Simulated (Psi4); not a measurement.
Single-point calculation, with input and output: AlO

System: AlO (oxoaluminum), multiplicity 2.
Method: MP2/def2-SVP, UHF (Psi4 1.11).

The run did not end well. The geometry comes from this level: GFN2-xTB.

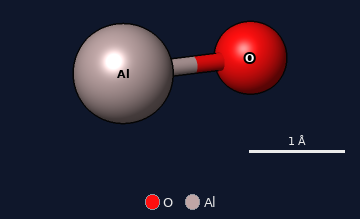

Figure 1. The structure as given in the input (ball-and-stick view, seen at a tilt). Sticks mark near contacts.

**Input file (input.inp)**
```
memory 1600 MB

molecule geom {
  0 2
  O      0.000000     0.000000     0.000000
  Al     0.000000     0.000000     1.570050
  symmetry c1
}

set {
  basis def2-SVP
  reference uhf
  puream true
  scf_type df
  num_frozen_docc 6
  maxiter 150
}

result, w = energy('mp2', return_wfn=True)
print_variables()
```

Command:
```bash
psi4 input.inp input.out -n 1
```

**What the program printed**
```
Psi4 1.11 release

   => Loading Basis Set <=

    Name: DEF2-SVP
    Role: ORBITAL
    Keyword: BASIS

         ---------------------------------------------------------
                                   SCF
                              UHF Reference
                        1 Threads,   1525 MiB Core
         ---------------------------------------------------------

  ==> Geometry <==

    Molecular point group: c1
    Full point group: C_inf_v

    Geometry (in Angstrom), charge = 0, multiplicity = 2:

       Center              X                  Y                   Z               Mass
    ------------   -----------------  -----------------  -----------------  -----------------
         O            0.000000000000     0.000000000000    -0.985711045572    15.994914619570
         AL           0.000000000000     0.000000000000     0.584338954428    26.981538530000

  Running in c1 symmetry.

  Rotational constants: A = ************  B =      0.68101  C =      0.68101 [cm^-1]
  Rotational constants: A = ************  B =  20416.07097  C =  20416.07097 [MHz]
  Nuclear repulsion =   35.052660685761602

  Charge       = 0
  Multiplicity = 2
  Electrons    = 21
  Nalpha       = 11
  Nbeta        = 10

  ==> Algorithm <==

  SCF Algorithm Type is DF.
  DIIS enabled.
  MOM disabled.
  Fractional occupation disabled.
  Guess Type is SAD.
  Energy threshold   = 1.00e-08
  Density threshold  = 1.00e-08
  Integral threshold = 1.00e-12

  ==> Primary Basis <==

  Basis Set: DEF2-SVP
    Blend: DEF2-SVP
    Number of shells: 14
    Number of basis functions: 32
    Number of Cartesian functions: 34
    Spherical Harmonics?: true
    Max angular momentum: 2

   => Loading Basis Set <=

    Name: (DEF2-SVP AUX)
    Role: JKFIT
    Keyword: DF_BASIS_SCF

  ==> Integral Setup <==

  DFHelper Memory: AOs need 0.002 GiB; user supplied 1.118 GiB.
  SCF_SUBTYPE=INCORE selected. In-core MEM_DF algorithm will be used.
  Using in-core AOs.

  ==> MemDFJK: Density-Fitted J/K Matrices <==

    J tasked:                   Yes
    K tasked:                   Yes
    wK tasked:                   No
    Memory [MiB]:              1144
    Algorithm:                 Core
    Schwarz Cutoff:           1E-12
    Mask sparsity (%):       0.1953
    Fitting Condition:        1E-10

   => Auxiliary Basis Set <=

  Basis Set: (DEF2-SVP AUX)
    Blend: DEF2-UNIVERSAL-JKFIT
    Number of shells: 63
    Number of basis functions: 205
    Number of Cartesian functions: 248
    Spherical Harmonics?: true
    Max angular momentum: 4

  Minimum eigenvalue in the overlap matrix is 1.9823881061E-02.
  Reciprocal condition number of the overlap matrix is 6.3305390419E-03.
    Using symmetric orthogonalization.

  ==> Pre-Iterations <==

  SCF Guess: Superposition of Atomic Densities via on-the-fly atomic UHF (no occupation information).

   -------------------------
    Irrep   Nso     Nmo
   -------------------------
     A         32      32
   -------------------------
    Total      32      32
   -------------------------

  ==> Iterations <==

                           Total Energy        Delta E     RMS |[F,P]|

   @DF-UHF iter SAD:  -315.62525810401286   -3.15625e+02   0.00000e+00
   @DF-UHF iter   1:  -316.32333850456826   -6.98080e-01   2.20444e-02 DIIS/ADIIS
   @DF-UHF iter   2:  -315.98588886910721    3.37450e-01   3.49308e-02 DIIS/ADIIS
   @DF-UHF iter   3:  -316.57396302759571   -5.88074e-01   1.49585e-03 DIIS/ADIIS
   @DF-UHF iter   4:  -316.57659832535052   -2.63530e-03   6.89876e-04 DIIS/ADIIS
   @DF-UHF iter   5:  -316.57734438916918   -7.46064e-04   2.24691e-04 DIIS/ADIIS
   @DF-UHF iter   6:  -316.57750953679584   -1.65148e-04   1.49907e-04 DIIS/ADIIS
   @DF-UHF iter   7:  -316.57761240214757   -1.02865e-04   1.43374e-04 DIIS/ADIIS
   @DF-UHF iter   8:  -316.57781302612847   -2.00624e-04   1.39099e-04 DIIS/ADIIS
   @DF-UHF iter   9:  -316.57817736374210   -3.64338e-04   1.38774e-04 DIIS/ADIIS
[... 131 lines of further cycles ...]
   @DF-UHF iter 141:  -316.57865705903799   -8.33518e-05   9.75283e-04 DIIS/ADIIS
   @DF-UHF iter 142:  -316.57873911827227   -8.20592e-05   8.25757e-04 DIIS/ADIIS
   @DF-UHF iter 143:  -316.57817164379117    5.67474e-04   8.08587e-04 DIIS/ADIIS
   @DF-UHF iter 144:  -316.57769407193388    4.77572e-04   5.56015e-04 DIIS/ADIIS
   @DF-UHF iter 145:  -316.57658124318363    1.11283e-03   6.34619e-04 DIIS/ADIIS
   @DF-UHF iter 146:  -316.57819261419894   -1.61137e-03   1.37300e-03 DIIS/ADIIS
   @DF-UHF iter 147:  -316.57839469982287   -2.02086e-04   1.18470e-03 DIIS/ADIIS
   @DF-UHF iter 148:  -316.57840491145186   -1.02116e-05   1.17088e-03 DIIS/ADIIS
   @DF-UHF iter 149:  -316.57862751565330   -2.22604e-04   1.30823e-03 DIIS/ADIIS
   @DF-UHF iter 150:  -316.57838601256606    2.41503e-04   1.32827e-03 DIIS/ADIIS

PsiException: Could not converge SCF iterations in 150 iterations.

  Failed to converge.

psi4.driver.p4util.exceptions.SCFConvergenceError: Could not converge SCF iterations in 150 iterations.

Printing out the relevant lines from the Psithon --> Python processed input file:
    core.set_global_option("REFERENCE", "uhf")
    core.set_global_option("PUREAM", "true")
    core.set_global_option("SCF_TYPE", "df")
    core.set_global_option("NUM_FROZEN_DOCC", 6)
    core.set_global_option("MAXITER", 150)
--> result, w = energy('mp2', return_wfn=True)
    print_variables()

!-------------------------------------------------------!
!                                                       !
!  Could not converge SCF iterations in 150 iterations. !
!                                                       !
!-------------------------------------------------------!

    Psi4 run time: 0:00:02.44
```

**What the run reported**

- outcome: not converged
- hardware: 1 thread of Intel Xeon (Sapphire Rapids), 16 GiB of memory available, shared host
- wall time: 4.2 s
- peak memory: 0.18 GiB

**What went wrong**

The run did not converge: “Could not converge SCF iterations in 150 iterations.” Its last values are not results.
